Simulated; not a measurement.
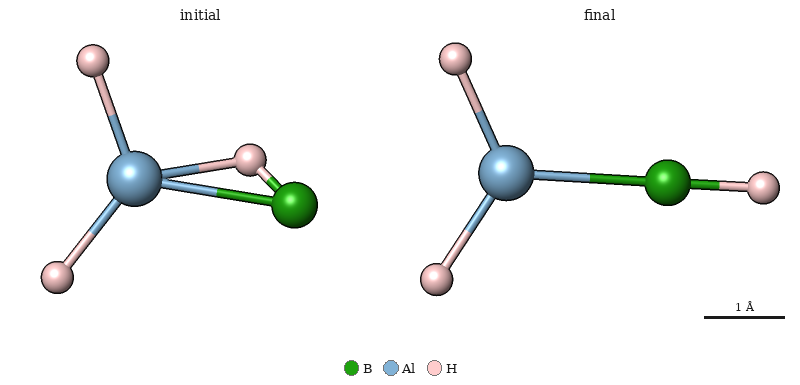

The structure of AlBH3 (multiplicity 2) before (left) and after (right) a relaxation, at one scale.

Style: ball-and-stick. Shown face on.

Computed with UKS PBE-D4/def2-SVP.

The input:
```yaml
crystal:
  periodic: [false, false, false]
  atoms:
    - {symbol: B, position_ang: [0.543288, -0.996241, 0.605888]}
    - {symbol: Al, position_ang: [-0.316130, 0.580815, -0.353291]}
    - {symbol: H, position_ang: [0.630563, -0.594755, -0.173830]}
    - {symbol: H, position_ang: [-1.900059, 0.674256, -0.383227]}
    - {symbol: H, position_ang: [0.628688, 1.658020, -1.035383]}
basis:
  gaussian: {orbitals: def2-SVP}
magnetization: {spin_polarized: true, initial_magnetization: 1}
hamiltonian: {xc: pbe, dispersion: d4}
relax: {f_tol: 0.03, max_steps: 250}
```

Command:
```bash
dft run in.yaml --threads 2 --pin off --events-out ev --progress --plain --max-ram 4352MiB
```

Question: Describe what moved and what it gained.

Answer: The atom that moves furthest after the best rigid fit is H3 (1.46 Å). By element the largest moves are H 1.46 Å, B 0.49 Å, Al 0.36 Å. Near-neighbour distances that change, for instance: Al2–H3 1.520 → 3.256 Å, B1–H3 0.881 → 1.211 Å, Al2–H4 1.587 → 1.603 Å, B1–Al2 2.036 → 2.045 Å. Bonds break, among them: Al2–H3 (1.52 → 3.26 Å). Among the angles between lasting bonds that change: Al2–B1–H3 43.3° → 179.7°. After 12 geometry steps the energy has fallen by 122.3 kcal/mol. Largest force component: 18 eV/Å at the start, 0.016 eV/Å at the end. The run took 20 s on 2 threads of Intel Xeon Platinum 8259CL @ 2.50GHz, on a shared host.
